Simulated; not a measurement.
# CrPtSe3: one candidate of a structure search

Where does this guess for CrPtSe3 go when cell and atoms are let free?

Program: an electronic-structure code. Level of theory: DFT PBE, scalar-relativistic, plane waves, PAW. These are calculated values, not measurements.

### 1 Starting point

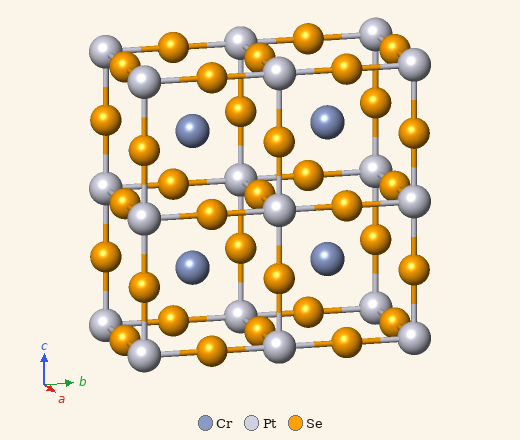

The starting structure, seen slightly off an axis (chromium light blue, platinum light grey, selenium orange). 1×2×2 cells are drawn. Atoms on the faces are drawn again on the opposite ones.

Structure file:

```
CELL_PARAMETERS angstrom
4.77051 0.00000 0.00000
0.00000 4.77051 0.00000
0.00000 0.00000 4.77051
ATOMIC_POSITIONS crystal
Cr 0.50000 0.50000 0.50000
Pt 0.00000 0.00000 0.00000
Se 0.50000 0.00000 0.00000
Se 0.00000 0.50000 0.00000
Se 0.00000 0.00000 0.50000
```

Recipe of the guess: species swapped into a database cell of Ce3AlO (Pm-3m, No. 221), with Se on the Ce sites, Cr on the Al sites and Pt on the O sites. Its size is a rough estimate.

### 2 Probe: one point on a coarse mesh

input.yaml

```yaml
crystal:
  lattice:
    - [4.77051101, 0.0, 0.0]
    - [0.0, 4.77051101, 0.0]
    - [0.0, 0.0, 4.77051101]
  atoms:
    - { symbol: Cr, position: [0.5, 0.5, 0.5], spin: 3.0 }
    - { symbol: Pt, position: [0.0, 0.0, 0.0] }
    - { symbol: Se, position: [0.5, 0.0, 0.0] }
    - { symbol: Se, position: [0.0, 0.5, 0.0] }
    - { symbol: Se, position: [0.0, 0.0, 0.5] }
basis:
  ecutwfc: 420
kpoints:
  mp_grid: { grid: [4, 4, 4] }
hamiltonian:
  xc: pbe
scf:
  occupations: { method: gaussian, width: 0.1 }
  lower_state_search: "off"
output:
  forces: true
  stress: true
  eigenvalues: true
  populations: true
magnetization:
  spin_polarized: true
```

Command:

```console
dft run input.yaml --threads 1 --pin off --max-ram 2048MiB --backend cpu --events-out ev --progress --plain --runs-dir out
```

The program printed, shortened:

```text
Warning: RAYON_NUM_THREADS=1 ignored (pool sized by the plan → 1); use --threads N
[...]
Pseudopotentials: kind: paw
Pseudopotential: Cr, paw, valence charge 14, recommended cutoff 420 eV (normal), Cr.paw
Pseudopotential: Pt, paw, valence charge 18, recommended cutoff 420 eV (normal), Pt.paw
Pseudopotential: Se, paw, valence charge 16, recommended cutoff 420 eV (normal), Se.paw
Functional definition: PBE
[...]
Crystal: 5 atoms, lattice volume = 108.566 Å³
Basis set: ecut = 420 eV, 2103 PW (Γ), exchange–correlation on 64×64×64 points (8 copies of the dense FFT grid, shifted against one another)
Bands: 50, of which v1, the nominal top of the filled ones, is band 40 counted from 1 (39 counted from 0)
Symmetry: 48 space group operations
Space group: Pm-3m (ITA 221), of the structure as read, at distance tolerance 4.8e-5 Å
Magnetic group: BNS 221.92 (UNI 1594), of the structure as read, at distance tolerance 4.8e-5 Å
k-points: 10 of 64
[...]
Starting moments: Σ|m| = 3 μB on 1 of 5 sites
[...]
SCF iter   1: F=—  HF=-32307.318493 eV  |F-HF|=—  |Δ(HF+E_count)|=         —  Δρ=1.07e-1 (↑1.07e-1 ↓5.26e-2)  dr2=5.12e1  dr2_m=1.18e0  M=3.397 μB ∫|m|=4.090 μB  β_m=0.30  ethr=3.10e-3  ⟨swp⟩=6.0  Hψ=3365  notcnv=0  defer=3
[...]
spin=Collinear: Kerker preconditioning applied to the charge; magnetization (m = ρ↑ − ρ↓) channel mixes plain (no charge-response kernel on spin).
[...]
SCF converged after 15 iterations
Magnetization: 2.9180 μB (41.4590 up, 38.5410 down)
Absolute magnetization: 5.8125 μB (∫|ρ↑−ρ↓|, with the PAW one-centre terms)
Spin contamination: 1.2152 ħ² per cell (⟨S²⟩ above its minimum at these occupations)
Per-site moments (μB) at R_I (Å): [(4.182214443438708, 1.3914700325196354), (-0.18100563954900786, 0.9839178958125), (-0.25083851142194336, 0.9839178958125), (-0.25083851142194297, 0.9839178958125), (-0.250838511421943, 0.9839178958125)]
Free energy (F): -32304.703044 eV
[...]
E sigma→0 (E₀):  -32304.691934 eV
Entropy (-TS):   -0.022219 eV (-4.444 meV/atom)
Fermi energy:    10.756943 eV
[...]
--- Forces (eV/Å), atoms counted from 1 ---
  atom   1  Cr     0.00000000    -0.00000000     0.00000000
  atom   2  Pt    -0.00000000     0.00000000     0.00000000
  atom   3  Se    -0.00000000     0.00000000    -0.00000000
  atom   4  Se    -0.00000000     0.00000000     0.00000000
  atom   5  Se    -0.00000000     0.00000000     0.00000000
[...]
--- Stress (GPa, compression-positive) ---
       11.479503       0.000000       0.000000
        0.000000      11.479503       0.000000
        0.000000       0.000000      11.479503
  P = ⅓ Tr σ = 11.4795 GPa (114.795 kbar)
--- Band table (eV; the first three rows and the last of 20) ---
[...]
--- Löwdin populations: 5 sites ---
  site symbol       q [e]    m [muB]
     0     Cr     13.2855     4.4118
     1     Pt     17.5144    -0.1587
     2     Se     16.2886    -0.4580
     3     Se     16.2886    -0.4580
     4     Se     16.2886    -0.4580
  spilling = 0.004181 (of n_electrons = 80.000000)
```

It took 10 s on 1 thread of Arm Neoverse V2, shared host; peak memory 0.49 GiB.

Site by site:

| atom | moment in the atom's sphere (μB) | Löwdin electrons |
| --- | --- | --- |
| Cr1 | 4.18 | 13.29 |
| Pt2 | -0.18 | 17.51 |
| Se3 | -0.25 | 16.29 |
| Se4 | -0.25 | 16.29 |
| Se5 | -0.25 | 16.29 |

The Löwdin counts miss 0.33 of the 80 electrons, which the atomic orbitals do not span, so they are no charges.

The probe gives pressure 11.5 GPa, largest force 0.00 eV/Å, gap on this mesh none (metal). A guess like this is first relaxed loosely on the coarse mesh.

### 3 A loose first relaxation

Edit input.yaml of step 2 so:

```diff
@@ -27 +27,6 @@
   spin_polarized: true
+relax:
+  adjacent_minimum: "off"
+  f_tol: 0.04
+  max_steps: 70
+  cell: { stress_tol: 0.4 }
```

Command:

```console
dft run input.yaml --threads 1 --pin off --max-ram 2048MiB --backend cpu --events-out ev --progress --plain --runs-dir out
```

The program printed, shortened:

```text
Warning: RAYON_NUM_THREADS=1 ignored (pool sized by the plan → 1); use --threads N
[...]
[... 5 set-up lines as earlier in the session ...]
[...]
Crystal: 5 atoms, lattice volume = 108.566 Å³
Basis set: ecut = 420 eV, 2103 PW (Γ), exchange–correlation on 64×64×64 points (8 copies of the dense FFT grid, shifted against one another)
Bands: 50, of which v1, the nominal top of the filled ones, is band 40 counted from 1 (39 counted from 0)
[... 2 set-up lines as earlier in the session ...]
[...]
  F+E_penalty+E_count = -32305.16751172 eV   max|allowed force component| = 1.410e-29 eV/Å   (the final SCF, on the basis selected at the relaxed cell)
  cell:  # Å, volume = 123.4489 Å³
    - [4.979232403431231, -1.0291688140319292e-33, -1.0271626370065257e-33]
    - [-9.007734844061134e-34, 4.979232403431231, 0.0]
    - [-1.0271626370065257e-33, 0.0, 4.979232403431231]
  atoms:
    - { symbol: Cr, position: [0.5, 0.5, 0.5] }
    - { symbol: Pt, position: [-1.0765750617210984e-34, 2.489579830231207e-35, 1.682148533940057e-36] }
    - { symbol: Se, position: [0.5, -2.8596525076873606e-36, 5.046445601820461e-36] }
    - { symbol: Se, position: [-1.0765750617209455e-34, 0.5, 3.364297067881032e-36] }
    - { symbol: Se, position: [-1.076575061720959e-34, 1.227968429777082e-35, 0.5] }
--- Löwdin populations: 5 sites ---
  site symbol       q [e]    m [muB]
     0     Cr     13.2614     4.5497
     1     Pt     17.5447    -0.1601
     2     Se     16.3007    -0.5095
     3     Se     16.3007    -0.5095
     4     Se     16.3007    -0.5095
  spilling = 0.003649 (of n_electrons = 80.000000)
```

It took 35 s on 1 thread of Arm Neoverse V2, shared host; peak memory 0.54 GiB.

The steps of the relaxation:

```
step  energy from step 1 (eV/cell)  largest force component (eV/Å)  pressure (GPa)  volume (Å³)
   1                        0.0000                          0.0000           11.48       108.57
   2                       -0.4553                          0.0000           -0.92       124.82
   3                       -0.4603                          0.0000           -0.19       123.45
   4                       -0.4645                          0.0000           -0.14       123.45
```

Step 1 is the start. Step 4 repeats the geometry before it on a plane-wave basis chosen anew for that cell, so its energy is not comparable with the rows above.

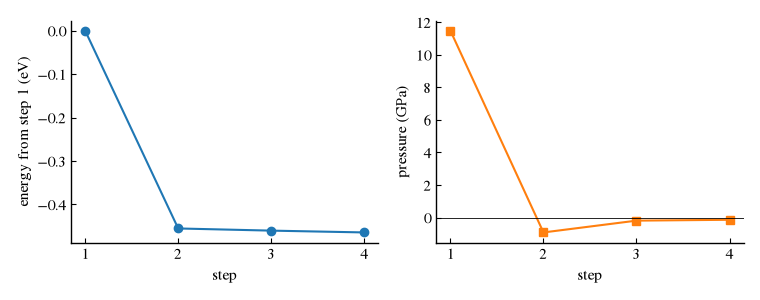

Energy and pressure along the relaxation.

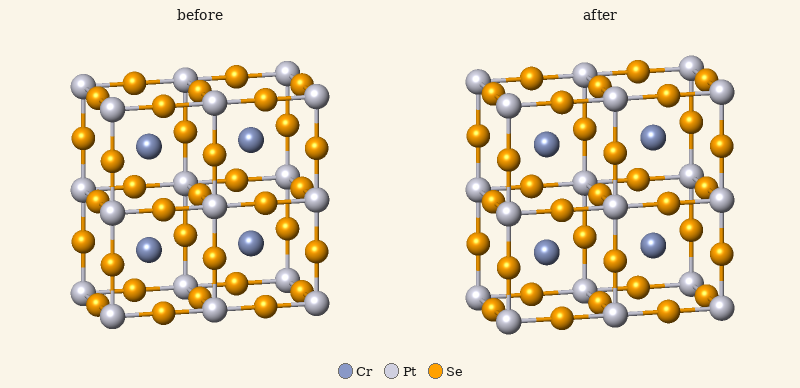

Before and after, at one scale.

|  | before | after | change |
| --- | --- | --- | --- |
| a (Å) | 4.771 | 4.979 | +4.4 % |
| b (Å) | 4.771 | 4.979 | +4.4 % |
| c (Å) | 4.771 | 4.979 | +4.4 % |
| volume (Å³/atom) | 21.71 | 24.69 | +13.7 % |
| shortest distance (Å) | 2.385 | 2.490 | +4.4 % |
| space group (0.01 Å) | Pm-3m | Pm-3m | same |

The run keeps the 48 symmetry operations of the start, so it could not have lowered the symmetry.

Per atom:

| atom | moment in the atom's sphere (μB) | Löwdin electrons |
| --- | --- | --- |
| Cr1 | 4.34 | 13.26 |
| Pt2 | -0.18 | 17.54 |
| Se3 | -0.30 | 16.30 |
| Se4 | -0.30 | 16.30 |
| Se5 | -0.30 | 16.30 |

The Löwdin counts miss 0.29 of the 80 electrons, which the atomic orbitals do not span, so they are no charges.

### 4 Relaxation on the converged mesh

The end of the coarse run is made exact in the group found at a tolerance of 0.06 Å and reduced to its primitive cell.

input.yaml

```yaml
crystal:
  lattice:
    - [4.9792324034, 0.0, 0.0]
    - [0.0, 4.9792324034, 0.0]
    - [0.0, 0.0, 4.9792324034]
  atoms:
    - { symbol: Cr, position: [0.5, 0.5, 0.5], spin: 4.77 }
    - { symbol: Pt, position: [0.0, 0.0, 0.0], spin: -0.2 }
    - { symbol: Se, position: [0.5, 0.0, 0.0], spin: -0.33 }
    - { symbol: Se, position: [0.0, 0.5, 0.0], spin: -0.33 }
    - { symbol: Se, position: [0.0, 0.0, 0.5], spin: -0.33 }
basis:
  ecutwfc: 420
kpoints:
  mp_grid: { grid: [8, 8, 8] }
hamiltonian:
  xc: pbe
scf:
  occupations: { method: gaussian, width: 0.1 }
output:
  forces: true
  stress: true
  eigenvalues: true
  populations: true
  write_density: true
  write_potential: true
  elf: true
  volumetric_format: npy
magnetization:
  spin_polarized: true
relax:
  adjacent_minimum: "off"
  f_tol: 0.01
  max_steps: 80
  cell: { stress_tol: 0.05 }
```

Command:

```console
dft run input.yaml --threads 1 --pin off --max-ram 2048MiB --backend cpu --events-out ev --progress --plain --runs-dir out
```

The program printed, shortened:

```text
Warning: RAYON_NUM_THREADS=1 ignored (pool sized by the plan → 1); use --threads N
[...]
[... 5 set-up lines as earlier in the session ...]
[...]
Crystal: 5 atoms, lattice volume = 123.449 Å³
Basis set: ecut = 420 eV, 2469 PW (Γ), exchange–correlation on 72×72×72 points (8 copies of the dense FFT grid, shifted against one another)
Bands: 52, of which v1, the nominal top of the filled ones, is band 40 counted from 1 (39 counted from 0)
[... 1 set-up line as earlier in the session ...]
Space group: Pm-3m (ITA 221), of the structure as read, at distance tolerance 5.0e-5 Å
[...]
  F+E_penalty+E_count = -32304.95255059 eV   max|allowed force component| = 1.357e-29 eV/Å   (the final SCF, on the basis selected at the relaxed cell)
  cell:  # Å, volume = 123.5766 Å³
    - [4.980948656970053, -3.5923107361129106e-35, 6.018531076210112e-36]
    - [-3.5923107361129106e-35, 4.980948656970053, 2.0061770254033706e-36]
    - [6.018531076210112e-36, 2.0061770254033706e-36, 4.980948656970053]
  atoms:
    - { symbol: Cr, position: [0.5, 0.5, 0.5] }
    - { symbol: Pt, position: [1.0072722374002267e-37, -2.8801690538162736e-38, -5.0363611870011354e-39] }
    - { symbol: Se, position: [0.5, -4.0605662070197525e-38, 2.8329531676882227e-39] }
    - { symbol: Se, position: [5.036361187001018e-38, 0.5, -3.493975573482033e-38] }
    - { symbol: Se, position: [8.352389719038111e-53, 2.2348852767317575e-38, 0.5] }
--- Löwdin populations: 5 sites ---
  site symbol       q [e]    m [muB]
     0     Cr     13.2595     4.5663
     1     Pt     17.5327    -0.0961
     2     Se     16.3087    -0.4888
     3     Se     16.3087    -0.4888
     4     Se     16.3087    -0.4888
  spilling = 0.003522 (of n_electrons = 80.000000)
```

Run time: 1.8 min. Hardware: 1 thread of Arm Neoverse V2, shared host; peak memory 0.71 GiB.

Step by step:

```csv
step,E - E(step 1) (eV/cell),largest force component (eV/Å),pressure (GPa),volume (Å³)
1,0.0000,0.0000,0.06,123.45
2,0.0000,0.0000,-0.01,123.58
3,0.0000,0.0000,-0.01,123.58
```

Step 1 is the start. Step 3 repeats the geometry before it on a plane-wave basis chosen anew for that cell, so its energy is not comparable with the rows above.

|  | before | after | change |
| --- | --- | --- | --- |
| a (Å) | 4.979 | 4.981 | 0.0 % |
| b (Å) | 4.979 | 4.981 | 0.0 % |
| c (Å) | 4.979 | 4.981 | 0.0 % |
| volume (Å³/atom) | 24.69 | 24.72 | +0.1 % |
| shortest distance (Å) | 2.490 | 2.490 | 0.0 % |
| space group (0.01 Å) | Pm-3m | Pm-3m | same |

The run keeps the 48 symmetry operations of the start, so it could not have lowered the symmetry.

By site:

| atom | moment in the atom's sphere (μB) | Löwdin electrons |
| --- | --- | --- |
| Cr1 | 4.36 | 13.26 |
| Pt2 | -0.12 | 17.53 |
| Se3 | -0.29 | 16.31 |
| Se4 | -0.29 | 16.31 |
| Se5 | -0.29 | 16.31 |

The Löwdin counts miss 0.28 of the 80 electrons, which the atomic orbitals do not span, so they are no charges.

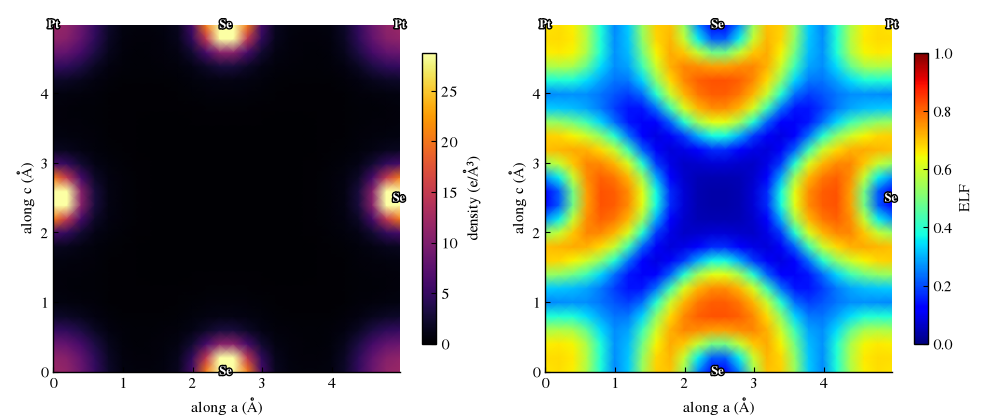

Density (left) and ELF (right) in the ac plane at y = 0.000 (fractional), which holds Pt and Se. Only atoms in the plane are labelled; the density scale stops at 28.77 e/Å³. Both are smooth pseudo-fields of the valence electrons: close to the nuclei they are not physical.

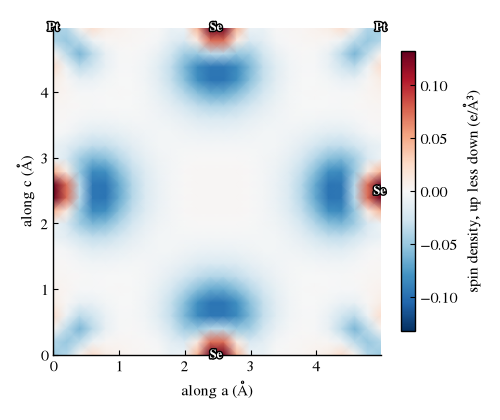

Spin density in the ac plane at y = 0.000 (fractional), which holds Pt and Se.

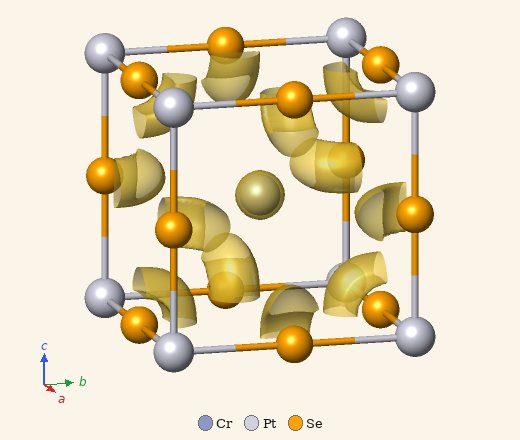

Surface of ELF = 0.77, a little under the main maxima, drawn in one cell.

The highest ELF values outside the cores: 0.83 beside Se, off the lines to its neighbours, 0.9 Å from Se.

### 5 Summary of results

| quantity | value |
| --- | --- |
| symmetry at the end (tolerance 0.05 Å) | space group Pm-3m (No. 221) |
| conventional cell | a = 4.981 Å, b = 4.981 Å, c = 4.981 Å, α = 90.00°, β = 90.00°, γ = 90.00° |
| volume | 24.72 Å³/atom |
| energy over the elements | +0.61 eV/atom |
| gap on the mesh | none (metal) |
| total moment | 3.05 μB/cell |

In words: The space group Pm-3m (No. 221) is kept, and the volume per atom grows by 13.8 %. With a positive formation energy it can't be a ground state. Symmetry constrained the relaxation, so the end can be a saddle point. These runs have no spin-orbit coupling; with Pt it would split and shift bands. Only one magnetic start was tried.
